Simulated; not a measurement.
# Simulated scanning tunnelling microscopy of two layers of Mo₂CO₂ MXene

Constant-current images of two layers of Mo₂CO₂ MXene, simulated with LDA, 24 × 24 k-points in the plane, at a sample bias of −1 V and +1 V. Heights count from the topmost atom.

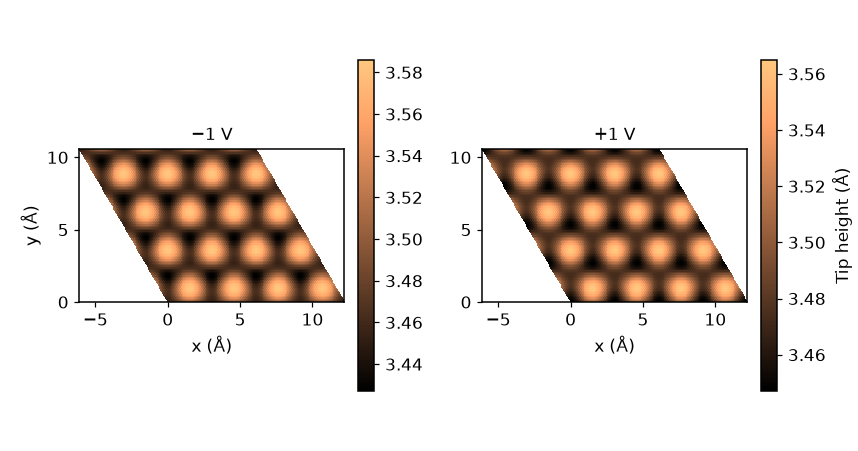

At −1 V, where electrons tunnel out of filled states of the sample, the tip stands highest over an O atom of the outermost layer, and its height varies by 0.16 Å. At +1 V, where electrons tunnel into empty states of the sample, the tip stands highest over an O atom of the outermost layer, and its height varies by 0.12 Å. Both polarities show the maximum at the same kind of site. The images rest on the density of states at the tip's centre (Tersoff–Hamann), without a real tip's shape or forces. The sheet is a model: the run doesn't tell whether it can be made.

Run time: 90 s on 2 threads of Arm Neoverse V1, shared host (SCF and DOS, LDA, Mo2CO2, 10 atoms, k-mesh 24×24×1, cutoff 420 eV).
